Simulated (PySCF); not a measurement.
# H2O: NMR shifts at several levels of theory, part 2 of 2

PySCF 2.14.0. Atoms count from 0. Earlier steps stand in the parts before.

## Step 8: Shielding tensors: BP86/IGLO-III

The job: settings as JSON, then the geometry in Å.

```
{"job": {"kind": "nmr", "xc": "BP86", "basis": "IGLO-III", "pop": false}, "charge": 0, "multiplicity": 1}
O      0.004291     0.378521    -0.002555
H     -0.768585    -0.189524    -0.011120
H      0.775774    -0.191535     0.001121
```

Level: GIAO BP86/IGLO-III NMR shielding, non-relativistic, gas phase.

Standard output:

```text
coarse grid: 2328 points
cycle   1  E = -76.3571269612  dE =  6.274e-02  |g| = 7.979e-01  |ddm| = 8.087e-01
cycle   2  E = -75.9695140938  dE =  3.876e-01  |g| = 1.630e+00  |ddm| = 1.001e+00
cycle   3  E = -76.4678167529  dE = -4.983e-01  |g| = 5.344e-02  |ddm| = 7.469e-01
cycle   4  E = -76.4684597965  dE = -6.430e-04  |g| = 1.069e-02  |ddm| = 3.117e-02
cycle   5  E = -76.4684761135  dE = -1.632e-05  |g| = 2.593e-03  |ddm| = 3.594e-03
cycle   6  E = -76.4684773291  dE = -1.216e-06  |g| = 8.064e-05  |ddm| = 9.053e-04
final grid: 21952 points
cycle   7  E = -76.4696976171  dE = -4.203e-05  |g| = 2.176e-03  |ddm| = 2.416e-02
cycle   8  E = -76.4696966097  dE =  1.007e-06  |g| = 3.233e-03  |ddm| = 1.768e-03
cycle   9  E = -76.4696983138  dE = -1.704e-06  |g| = 5.639e-04  |ddm| = 1.291e-03
cycle  10  E = -76.4696983600  dE = -4.614e-08  |g| = 1.682e-05  |ddm| = 1.945e-04
cycle  11  E = -76.4696983600  dE = -3.031e-11  |g| = 4.075e-06  |ddm| = 6.070e-06
converged SCF energy = -76.4696983600

GIAO shielding tensors (ppm)
atom      isotropic    diamagn.    paramagn.     s11        s22        s33       span
  0 O      326.896     384.835     -57.939    297.554    322.506    360.628     63.075
  1 H       31.501      30.338       1.163     24.493     25.984     44.027     19.535
  2 H       31.500      30.335       1.165     24.492     25.983     44.025     19.534
```

Run time: 0.5 s. Hardware: 1 thread, shared host.

This run: δ O0 0.0, H1 0.34 ppm (means over like atoms).

## Step 9: Nuclear shieldings: OPBE/IGLO-III

The job: settings as JSON, then the geometry in Å.

```
{"job": {"kind": "nmr", "xc": "OPBE", "basis": "IGLO-III", "pop": false}, "charge": 0, "multiplicity": 1}
O      0.004291     0.378521    -0.002555
H     -0.768585    -0.189524    -0.011120
H      0.775774    -0.191535     0.001121
```

With the program's defaults for keys left out, this is: GIAO OPBE/IGLO-III NMR shielding, non-relativistic, gas phase.

Standard output:

```text
coarse grid: 2328 points
cycle   1  E = -76.3264554571  dE =  4.521e-02  |g| = 7.464e-01  |ddm| = 8.084e-01
cycle   2  E = -76.0036181740  dE =  3.228e-01  |g| = 1.481e+00  |ddm| = 1.009e+00
cycle   3  E = -76.4271582321  dE = -4.235e-01  |g| = 3.800e-02  |ddm| = 7.474e-01
cycle   4  E = -76.4274320925  dE = -2.739e-04  |g| = 8.705e-03  |ddm| = 2.791e-02
cycle   5  E = -76.4274425443  dE = -1.045e-05  |g| = 1.795e-03  |ddm| = 3.883e-03
cycle   6  E = -76.4274430940  dE = -5.496e-07  |g| = 1.478e-04  |ddm| = 8.604e-04
final grid: 21952 points
cycle   7  E = -76.4313513097  dE = -1.043e-04  |g| = 1.029e-02  |ddm| = 2.066e-02
cycle   8  E = -76.4313177398  dE =  3.357e-05  |g| = 1.689e-02  |ddm| = 9.707e-03
cycle   9  E = -76.4313651297  dE = -4.739e-05  |g| = 1.272e-03  |ddm| = 6.779e-03
cycle  10  E = -76.4313654236  dE = -2.939e-07  |g| = 5.202e-05  |ddm| = 5.037e-04
cycle  11  E = -76.4313654241  dE = -5.650e-10  |g| = 1.232e-05  |ddm| = 2.761e-05
converged SCF energy = -76.4313654241

GIAO shielding tensors (ppm)
atom      isotropic    diamagn.    paramagn.     s11        s22        s33       span
  0 O      328.534     384.818     -56.284    299.433    325.722    360.448     61.016
  1 H       31.447      30.240       1.207     24.363     25.843     44.134     19.771
  2 H       31.446      30.238       1.208     24.362     25.843     44.132     19.770
```

Run time: 0.5 s. Hardware: 1 thread, shared host.

Key values: δ O0 0.0, H1 0.33 ppm (means over like atoms).

## Step 10: Shielding tensors: KT2/IGLO-III

The job: settings as JSON, then the geometry in Å.

```
{"job": {"kind": "nmr", "xc": "KT2", "basis": "IGLO-III", "pop": false}, "charge": 0, "multiplicity": 1}
O      0.004291     0.378521    -0.002555
H     -0.768585    -0.189524    -0.011120
H      0.775774    -0.191535     0.001121
```

Method: GIAO KT2/IGLO-III NMR shielding, non-relativistic, gas phase.

Standard output:

```text
coarse grid: 2328 points
cycle   1  E = -77.3793852867  dE =  6.712e-02  |g| = 8.389e-01  |ddm| = 8.212e-01
cycle   2  E = -76.9782751407  dE =  4.011e-01  |g| = 1.641e+00  |ddm| = 1.069e+00
cycle   3  E = -77.5018834203  dE = -5.236e-01  |g| = 5.709e-02  |ddm| = 8.085e-01
cycle   4  E = -77.5026369547  dE = -7.535e-04  |g| = 1.006e-02  |ddm| = 3.595e-02
cycle   5  E = -77.5026503971  dE = -1.344e-05  |g| = 2.191e-03  |ddm| = 3.263e-03
cycle   6  E = -77.5026511324  dE = -7.352e-07  |g| = 5.940e-04  |ddm| = 9.427e-04
final grid: 21952 points
cycle   7  E = -77.5128434066  dE = -2.264e-04  |g| = 5.753e-03  |ddm| = 3.231e-02
cycle   8  E = -77.5128438996  dE = -4.930e-07  |g| = 4.793e-04  |ddm| = 1.413e-03
cycle   9  E = -77.5128438950  dE =  4.588e-09  |g| = 5.198e-04  |ddm| = 4.390e-04
cycle  10  E = -77.5128439399  dE = -4.493e-08  |g| = 1.892e-04  |ddm| = 2.591e-04
cycle  11  E = -77.5128439454  dE = -5.523e-09  |g| = 2.495e-05  |ddm| = 7.149e-05
cycle  12  E = -77.5128439455  dE = -1.008e-10  |g| = 5.616e-07  |ddm| = 8.308e-06
converged SCF energy = -77.5128439455

GIAO shielding tensors (ppm)
atom      isotropic    diamagn.    paramagn.     s11        s22        s33       span
  0 O      327.684     388.133     -60.449    299.412    324.646    358.994     59.582
  1 H       31.566      30.422       1.144     24.579     26.180     43.939     19.360
  2 H       31.565      30.419       1.146     24.578     26.180     43.937     19.359
```

Wall time 0.6 s (1 thread, shared host).

Key values: δ O0 0.0, H1 0.26 ppm (means over like atoms).

## Step 11: NMR shieldings: KT3/IGLO-III

The job: settings as JSON, then the geometry in Å.

```
{"job": {"kind": "nmr", "xc": "KT3", "basis": "IGLO-III", "pop": false}, "charge": 0, "multiplicity": 1}
O      0.004291     0.378521    -0.002555
H     -0.768585    -0.189524    -0.011120
H      0.775774    -0.191535     0.001121
```

With the program's defaults for keys left out, this is: GIAO KT3/IGLO-III NMR shielding, non-relativistic, gas phase.

Standard output:

```text
coarse grid: 2328 points
cycle   1  E = -77.3101240274  dE =  6.513e-02  |g| = 8.344e-01  |ddm| = 8.177e-01
cycle   2  E = -76.8805485594  dE =  4.296e-01  |g| = 1.667e+00  |ddm| = 1.146e+00
cycle   3  E = -77.4328666499  dE = -5.523e-01  |g| = 5.289e-02  |ddm| = 8.844e-01
cycle   4  E = -77.4334793759  dE = -6.127e-04  |g| = 9.506e-03  |ddm| = 3.303e-02
cycle   5  E = -77.4334927827  dE = -1.341e-05  |g| = 2.009e-03  |ddm| = 3.993e-03
cycle   6  E = -77.4334934302  dE = -6.474e-07  |g| = 4.745e-04  |ddm| = 9.360e-04
final grid: 21952 points
cycle   7  E = -77.4429062443  dE = -2.267e-04  |g| = 8.207e-03  |ddm| = 3.258e-02
cycle   8  E = -77.4428952844  dE =  1.096e-05  |g| = 9.754e-03  |ddm| = 5.693e-03
cycle   9  E = -77.4429098280  dE = -1.454e-05  |g| = 2.870e-03  |ddm| = 4.816e-03
cycle  10  E = -77.4429112910  dE = -1.463e-06  |g| = 1.322e-04  |ddm| = 1.163e-03
cycle  11  E = -77.4429112945  dE = -3.554e-09  |g| = 2.182e-05  |ddm| = 5.795e-05
cycle  12  E = -77.4429112946  dE = -7.525e-11  |g| = 4.354e-07  |ddm| = 7.056e-06
converged SCF energy = -77.4429112946

GIAO shielding tensors (ppm)
atom      isotropic    diamagn.    paramagn.     s11        s22        s33       span
  0 O      325.858     387.321     -61.462    296.930    323.585    357.059     60.130
  1 H       31.622      30.413       1.208     24.651     26.270     43.944     19.293
  2 H       31.621      30.410       1.210     24.650     26.269     43.942     19.292
```

Run time: 0.6 s. Hardware: 1 thread, shared host.

In short: δ O0 0.0, H1 0.35 ppm (means over like atoms).

## Step 12: Shielding tensors: B97-D/IGLO-III

The job: settings as JSON, then the geometry in Å.

```
{"job": {"kind": "nmr", "xc": "B97-D", "basis": "IGLO-III", "pop": false}, "charge": 0, "multiplicity": 1}
O      0.004291     0.378521    -0.002555
H     -0.768585    -0.189524    -0.011120
H      0.775774    -0.191535     0.001121
```

Level: GIAO B97-D/IGLO-III NMR shielding, non-relativistic, gas phase.

Standard output:

```text
coarse grid: 2328 points
cycle   1  E = -76.3061216157  dE =  6.388e-02  |g| = 8.112e-01  |ddm| = 8.087e-01
cycle   2  E = -75.9162569431  dE =  3.899e-01  |g| = 1.627e+00  |ddm| = 1.049e+00
cycle   3  E = -76.4219831161  dE = -5.057e-01  |g| = 5.040e-02  |ddm| = 7.861e-01
cycle   4  E = -76.4225181044  dE = -5.350e-04  |g| = 9.654e-03  |ddm| = 2.936e-02
cycle   5  E = -76.4225303825  dE = -1.228e-05  |g| = 2.378e-03  |ddm| = 3.731e-03
cycle   6  E = -76.4225313308  dE = -9.484e-07  |g| = 3.387e-04  |ddm| = 1.014e-03
final grid: 21952 points
cycle   7  E = -76.4281481207  dE = -5.750e-05  |g| = 5.379e-03  |ddm| = 1.811e-02
cycle   8  E = -76.4281364413  dE =  1.168e-05  |g| = 9.872e-03  |ddm| = 5.274e-03
cycle   9  E = -76.4281526166  dE = -1.618e-05  |g| = 2.273e-04  |ddm| = 3.506e-03
cycle  10  E = -76.4281526226  dE = -6.015e-09  |g| = 3.335e-05  |ddm| = 8.677e-05
cycle  11  E = -76.4281526228  dE = -2.334e-10  |g| = 4.088e-06  |ddm| = 1.886e-05
converged SCF energy = -76.4281526228

GIAO shielding tensors (ppm)
atom      isotropic    diamagn.    paramagn.     s11        s22        s33       span
  0 O      325.426     385.080     -59.653    295.903    321.284    359.092     63.189
  1 H       31.510      30.376       1.134     24.514     26.037     43.978     19.464
  2 H       31.509      30.373       1.136     24.513     26.037     43.976     19.463
```

Wall time 0.6 s (1 thread, shared host).

In short: δ O0 0.0, H1 0.49 ppm (means over like atoms).

## Step 13: Nuclear shieldings: B3LYP/IGLO-III

The job: settings as JSON, then the geometry in Å.

```
{"job": {"kind": "nmr", "xc": "B3LYP", "basis": "IGLO-III", "pop": false}, "charge": 0, "multiplicity": 1}
O      0.004291     0.378521    -0.002555
H     -0.768585    -0.189524    -0.011120
H      0.775774    -0.191535     0.001121
```

Method: GIAO B3LYP/IGLO-III NMR shielding, non-relativistic, gas phase.

Standard output:

```text
coarse grid: 2328 points
cycle   1  E = -76.3777621478  dE =  1.697e-02  |g| = 7.246e-01  |ddm| = 7.997e-01
cycle   2  E = -76.2049036120  dE =  1.729e-01  |g| = 1.219e+00  |ddm| = 7.661e-01
cycle   3  E = -76.4693826971  dE = -2.645e-01  |g| = 3.398e-02  |ddm| = 5.037e-01
cycle   4  E = -76.4695992711  dE = -2.166e-04  |g| = 7.130e-03  |ddm| = 1.551e-02
cycle   5  E = -76.4696063185  dE = -7.047e-06  |g| = 1.057e-03  |ddm| = 2.139e-03
final grid: 21952 points
cycle   6  E = -76.4697171851  dE = -2.654e-05  |g| = 1.459e-03  |ddm| = 1.953e-02
cycle   7  E = -76.4697169997  dE =  1.854e-07  |g| = 1.733e-03  |ddm| = 9.620e-04
cycle   8  E = -76.4697174653  dE = -4.656e-07  |g| = 3.167e-04  |ddm| = 6.917e-04
cycle   9  E = -76.4697174811  dE = -1.582e-08  |g| = 1.752e-05  |ddm| = 1.066e-04
cycle  10  E = -76.4697174812  dE = -4.609e-11  |g| = 3.022e-06  |ddm| = 8.990e-06
converged SCF energy = -76.4697174812

GIAO shielding tensors (ppm)
atom      isotropic    diamagn.    paramagn.     s11        s22        s33       span
  0 O      326.179     384.230     -58.052    297.592    320.130    360.814     63.223
  1 H       31.293      30.212       1.081     24.218     25.677     43.984     19.766
  2 H       31.292      30.209       1.083     24.217     25.676     43.982     19.765
```

It took 0.5 s on 1 thread, shared host.

This run: δ O0 0.0, H1 0.71 ppm (means over like atoms).

## Step 14: Side by side: NMR shifts

Isotropic shieldings (ppm), means over like atoms, with basis size and wall time:

```tsv
run	H1	O0	functions	time
X3LYP/aug-cc-pVDZ	31.35	335.7	41	0.4 s
PW91/aug-cc-pVDZ	31.51	336.3	41	0.4 s
HF/IGLO-III	30.70	327.5	55	0.1 s
LDA/IGLO-III	30.96	333.4	55	0.3 s
PBE/IGLO-III	31.45	327.9	55	0.5 s
BLYP/IGLO-III	31.55	325.2	55	0.5 s
BP86/IGLO-III	31.50	326.9	55	0.5 s
OPBE/IGLO-III	31.45	328.5	55	0.5 s
KT2/IGLO-III	31.57	327.7	55	0.6 s
KT3/IGLO-III	31.62	325.9	55	0.6 s
B97-D/IGLO-III	31.51	325.4	55	0.6 s
B3LYP/IGLO-III	31.29	326.2	55	0.5 s
```

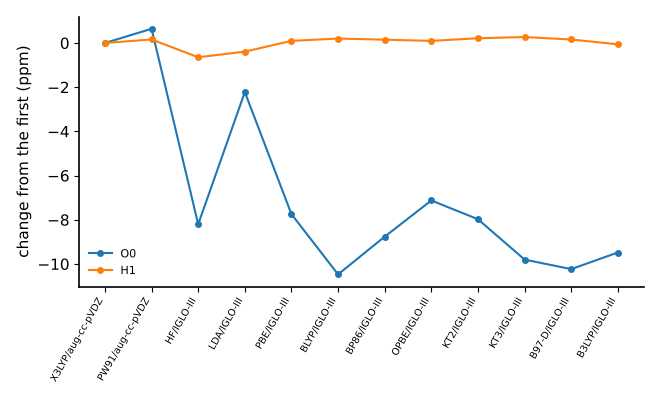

How the tabulated atoms move from run to run.

## Step 15: Results

The summary covers parts 1 to 2.

| quantity | value |
| --- | --- |
| 1H shifts against TMS (X3LYP/aug-cc-pVDZ, means over atoms taken as alike) | 0.64 ppm |
| shieldings of O (X3LYP/aug-cc-pVDZ) | O0 335.7 ppm |
| range of the shielding of O0 | 325.2 to 336.3 ppm |

What this shows: Single values in the summary come from the first run of each kind that ended normally (X3LYP/aug-cc-pVDZ), which need not be the best level. At X3LYP/aug-cc-pVDZ: The largest span, 60 ppm, is at O0, where the paramagnetic term is -37 ppm. Across the 12 runs the shielding of O0 moves most, between 325.2 (BLYP/IGLO-III) and 336.3 ppm (PW91/aug-cc-pVDZ).
